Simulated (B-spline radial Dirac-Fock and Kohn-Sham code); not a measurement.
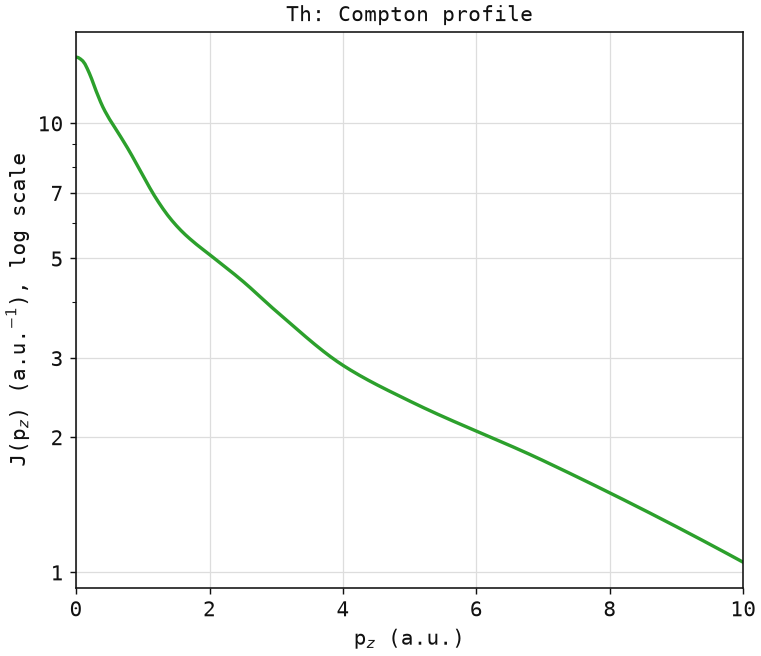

Figure. The total Compton profile J(pz). System: neutral thorium ([Rn] 6d2 7s1 7p1), which is not the ground configuration. Computed with a B-spline radial code: the impulse approximation on the Dirac–Fock momentum density (average of configuration).

J(0) = 14.0 a.u.⁻¹; the profile falls to half at pz ≈ 1.1 a.u. and is 5.10 at 2 a.u. and 2.89 at 4 a.u. Its area over all pz is the number of electrons, 90.
